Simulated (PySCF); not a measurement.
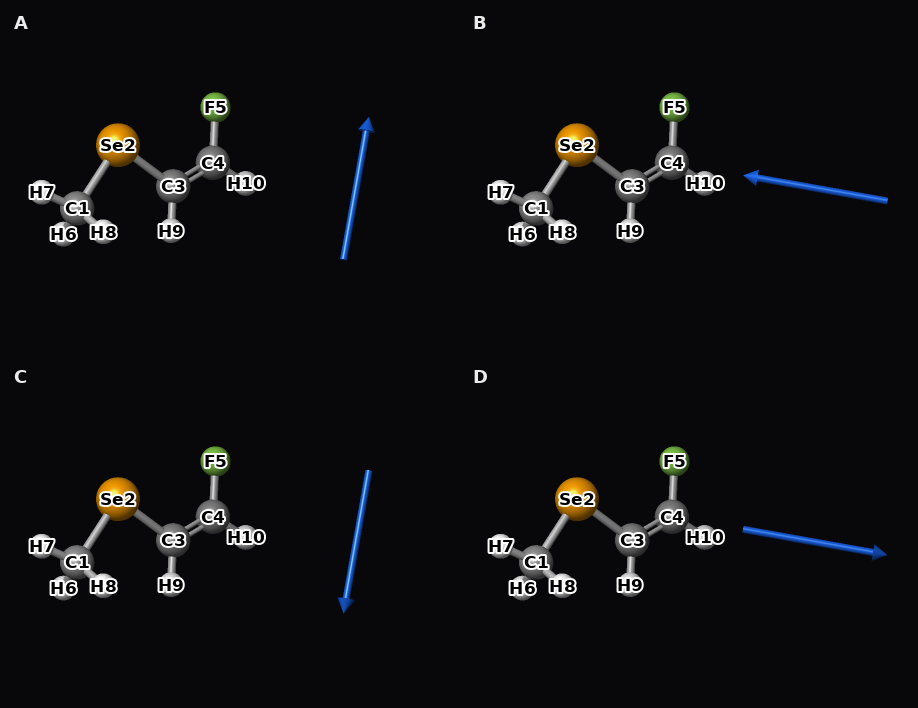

The same molecule four times, each with an arrow. The geometry was computed by an optimisation with GFN2-xTB. No frequency run is at hand to confirm it as a minimum. Level of theory: PBE0/pcSseg-1, gas phase (PySCF 2.14.0).

Question: Which arrow points along the dipole moment, from the negative to the positive end?

Answer: C. The dipole moment is 2.75 D; it points from the side of F5 to the side of H6, H8 (the outermost atoms at the two ends).

The geometry is semi-empirical. Around Se such bond lengths and angles can be off by a tenth of an ångström or more and by several degrees, and values that hang on the shape move with them.

The PBE0/pcSseg-1 NMR shielding run behind this (10 atoms in its input) took 7.3 s of wall time on one thread of AMD EPYC 9R45, with a peak memory of 0.65 GiB. The host was shared with other jobs, which can slow a run.
